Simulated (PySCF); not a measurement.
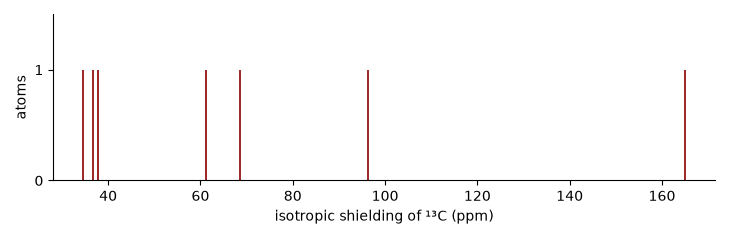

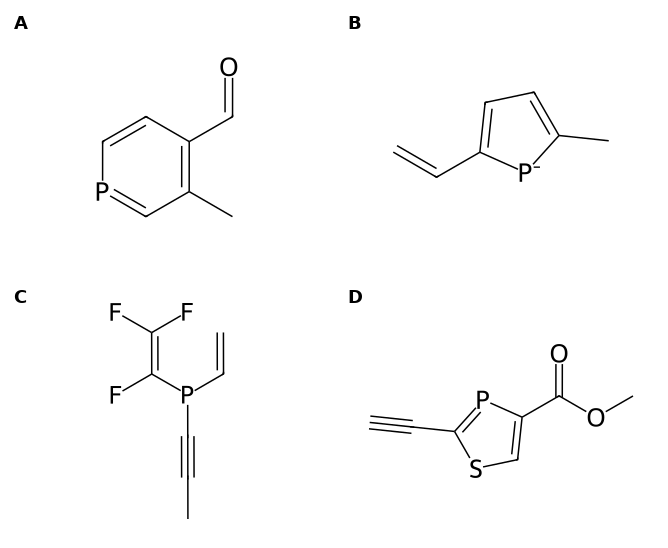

The sticks are computed shieldings of one of the molecules, for one fixed geometry (GFN2-xTB) with near-equal lines merged to their mean. Low shielding means a high chemical shift. Method: GIAO PBE0/pcSseg-1 NMR shielding, non-relativistic, gas phase (PySCF 2.14.0).

**Which molecule gives this pattern?**

B, `C=Cc1ccc(C)[p-]1`. Its 7 C atoms give lines at 34.6, 36.7, 37.8, 61.1, 68.6, 96.3, 164.9 ppm.

The geometry is semi-empirical. Around P such bond lengths and angles can be off by a tenth of an ångström or more and by several degrees, and values that hang on the shape move with them.

Time and hardware: 4 timed runs behind this (PBE0/pcSseg-1 NMR shielding; inputs of 16 to 17 atoms) took 82 s to 2.6 min of wall time each, on one thread (processor not recorded).
